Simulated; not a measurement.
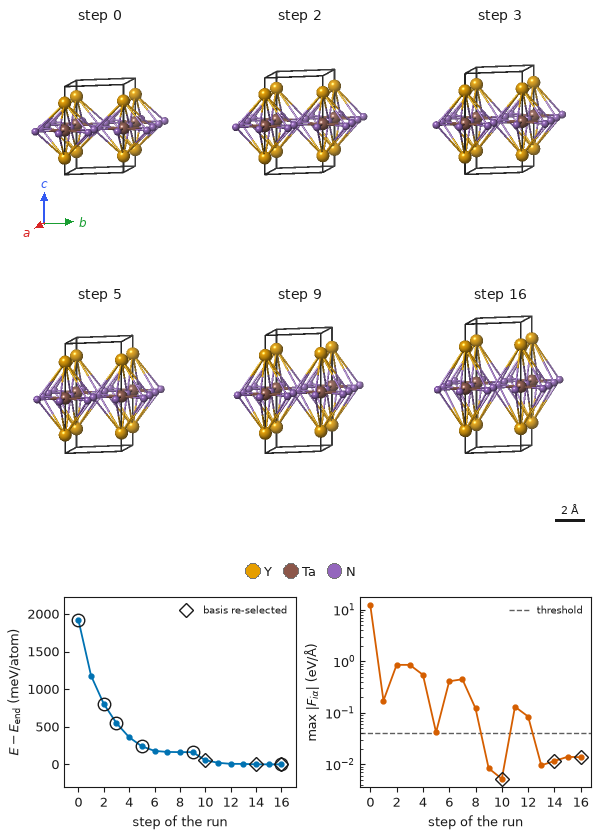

Frames of a relaxation of a crystal of Y2TaN3 (a generated structure, set up in P6/mmm) (coarse preliminary run), marked on the history of the run. A ball-and-stick model of the cell of the calculation, seen slightly off an axis.

These are results of DFT PBE, scalar-relativistic, plane waves, PAW, not measurements.

The input:
```yaml
crystal:
  lattice:
    - [4.39913396, 0.0, 0.0]
    - [-2.19956698, 3.80976176, 0.0]
    - [0.0, 0.0, 6.25756606]
  atoms:
    - { symbol: "Y", position: [0.0, 0.0, 0.81305065] }
    - { symbol: "Y", position: [0.0, 0.0, 0.18694935] }
    - { symbol: Ta, position: [0.0, 0.0, 0.5] }
    - { symbol: "N", position: [0.5, 0.0, 0.5] }
    - { symbol: "N", position: [0.0, 0.5, 0.5] }
    - { symbol: "N", position: [0.5, 0.5, 0.5] }
basis:
  ecutwfc: 420
kpoints:
  mp_grid: { grid: [6, 6, 4] }
hamiltonian:
  xc: pbe
scf:
  occupations: { method: gaussian, width: 0.1 }
  lower_state_search: "off"
output:
  forces: true
  stress: true
  eigenvalues: true
relax:
  adjacent_minimum: "off"
  f_tol: 0.04
  max_steps: 70
  cell: { stress_tol: 0.4 }
```

Run as
```bash
dft run input.yaml --threads 1 --pin off --max-ram 2560MiB --backend cpu --events-out ev --progress --plain --runs-dir out
```

Q: What happens along the run?

A: The largest moves relative to the cell, 0.11 Å, are those of Y1 and Y2. Y2 goes along −c. N and Ta stay in place. The volume changes by +30.2 %, with a = b 4.399 → 4.145 Å (−5.8 %), c 6.258 → 9.175 Å (+46.6 %). Some distances before and after: Y1–Ta3 1.959 → 2.983 Å, Y1–Y2 2.340 → 3.209 Å, Y1–N4 2.945 → 3.632 Å, Ta3–N4 2.200 → 2.072 Å. The space group stays P6/mmm (No. 191). The energy falls by 1921 meV per atom in 13 accepted moves (16 points after the start). The largest force component goes from 12 to 0.014 eV/Å. Pressure: 36.81 GPa at the start and 0.03 GPa at the end. The SCF was repeated 3 times at an unchanged geometry on a basis and grid sized afresh for the cell, which shifted the energy by 106 meV per atom at most. The run took 2.9 min on 1 thread of Intel(R) Xeon(R) Processor @ 2.50GHz (Skylake/Cascade Lake), on a shared host, peak memory 0.46 GiB. Energy changes below include the shifts from bases selected anew. From step 0 to 2: Y atoms move most (0.10 Å), volume +6.9 %, energy −1117 meV per atom. From step 2 to 3: volume +1.7 %, energy −256 meV per atom. From step 3 to 5: Y atoms move most (0.03 Å), volume +4.9 %, energy −308 meV per atom. From step 5 to 9: Y atoms move most (0.02 Å), volume +4.7 %, energy −77.7 meV per atom. From step 9 to 16: Y atoms move most (0.05 Å), volume +9.0 %, energy −162 meV per atom.

```csv
step,"E − E(0), meV/atom","largest force component, eV/Å","pressure, GPa","volume, Å³/atom",note
0,0.00,12.1815,36.81,17.479,
1,-742.66,0.1734,20.06,18.206,
2,-1116.67,0.8555,12.75,18.688,
3,-1372.65,0.8552,9.39,18.998,
4,-1560.60,0.5495,7.01,19.517,
5,-1680.82,0.0421,4.05,19.936,
6,-1741.66,0.4107,2.18,20.330,
7,-1755.62,0.4501,-0.40,21.023,
8,-1758.39,0.1225,0.21,20.862,
9,-1758.53,0.0084,0.05,20.878,
10,-1864.87,0.0053,3.77,20.878,"same geometry, new basis"
11,-1899.80,0.1318,1.95,21.635,
12,-1914.00,0.0851,0.46,22.384,
13,-1914.76,0.0096,0.07,22.620,
14,-1920.42,0.0117,0.21,22.620,"same geometry, new basis"
15,-1920.56,0.0141,0.03,22.751,
16,-1920.75,0.0138,0.03,22.751,"same geometry, new basis"
```
